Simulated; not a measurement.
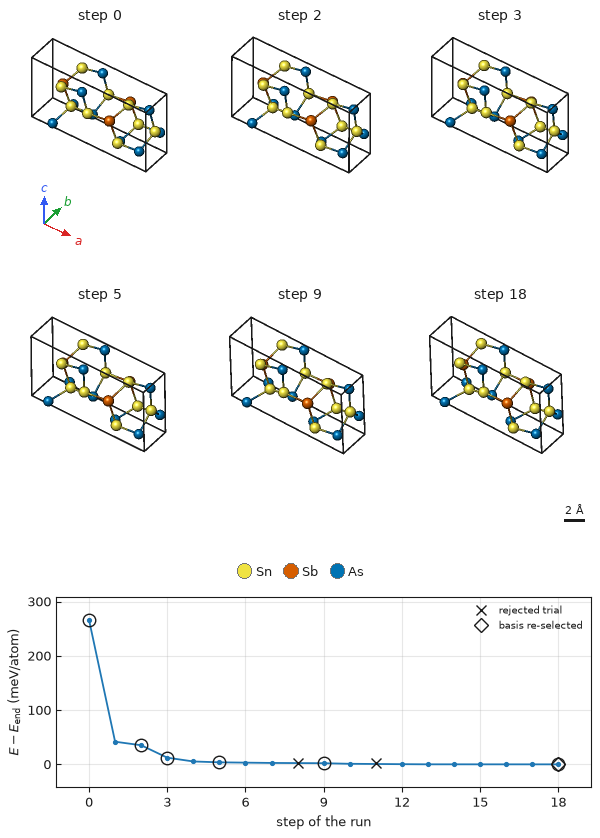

Frames of a relaxation of solid Sn₃SbAs₃ (built on the In3AsSe3-8 type type), marked on the history of the run. A ball-and-stick model of the conventional cell (2 times the calculation's cell), seen from a free direction. Lengths and directions refer to the drawn axes.

The calculation used DFT, PBEsol, plane waves, PAW. Settings: plane-wave cutoff 420 eV; k-point mesh 6 × 6 × 4; occupations fermi dirac; smearing width 0.03 eV; no spin polarisation; cell and atoms relaxed; force threshold 0.01 eV/Å; at most 120 steps.

Q: What happens along the run?

A: The atom that moves furthest relative to the cell is an As atom (0.85 Å along [−1 0 −1]). Largest moves by element: As 0.85 Å, Sn 0.51 Å, Sb 0.26 Å. Cell: a 13.728 → 13.339 Å (−2.8 %), b 4.086 → 4.230 Å (+3.5 %), c 7.164 → 7.162 Å (0.0 %), β 98.8° → 103.2°. Volume −0.9 %. Among the contacts that change: As–As 4.038 → 2.804 Å, As–As 3.912 → 3.276 Å, Sb–Sn 2.558 → 2.848 Å, Sb–Sn 2.571 → 2.831 Å. Among the angles between lasting bonds that change: Sn–As–Sn 107.2° → 77.7°, As–Sn–As 108.8° → 135.4°, As–Sn–As 110.3° → 126.7°. The space group stays Cm (No. 8). Over 15 accepted moves (18 points after the start) the energy falls by 266 meV per atom. The largest force component goes from 2.4 to 0.0041 eV/Å. Pressure: 9.71 GPa at the start and −0.01 GPa at the end. The line search rejected the trial steps at points 8, 11 of the run. At 1 point the geometry stayed and the basis and grid were re-selected for the new cell (energy shift of less than 0.05 meV per atom at most each time). The run took 3.9 min on 4 threads of Arm Neoverse V2 (shared host), peak memory 0.88 GiB. From step 0 to 2: a Sn atom moves most (0.23 Å), volume +7.2 %, energy −231 meV per atom. From step 2 to 3: an As atom moves most (0.20 Å), volume −3.1 %, energy −22.9 meV per atom. From step 3 to 5: an As atom moves most (0.19 Å), volume −3.4 %, energy −8.6 meV per atom. From step 5 to 9: an As atom moves most (0.20 Å), volume −1.4 %, energy −1.6 meV per atom. From step 9 to 18: an As atom moves most (0.22 Å), energy −2.1 meV per atom.

```tsv
step	E − E(0), meV/atom	largest force component, eV/Å	pressure, GPa	volume, Å³/atom	note
0	0.00	2.3720	9.71	28.369	
1	-224.54	0.6141	1.51	30.445	
2	-231.06	0.4635	1.19	30.412	
3	-253.96	0.3639	0.08	29.473	
4	-260.94	0.1257	0.00	28.595	
5	-262.53	0.0470	-0.04	28.483	
6	-263.10	0.0328	0.07	28.291	
7	-263.66	0.0554	0.04	28.172	
8	-262.92	0.0944	0.29	27.729	rejected
9	-264.18	0.0591	-0.05	28.094	
10	-265.24	0.0522	0.03	28.047	
11	-264.02	0.3672	0.18	28.114	rejected
12	-265.93	0.0510	0.05	28.035	
13	-266.21	0.0205	0.03	28.112	
14	-266.20	0.0215	0.00	28.141	
15	-266.23	0.0180	0.02	28.109	
16	-266.24	0.0137	0.00	28.087	
17	-266.25	0.0041	0.00	28.101	
18	-266.26	0.0041	-0.01	28.101	same geometry, new basis
```
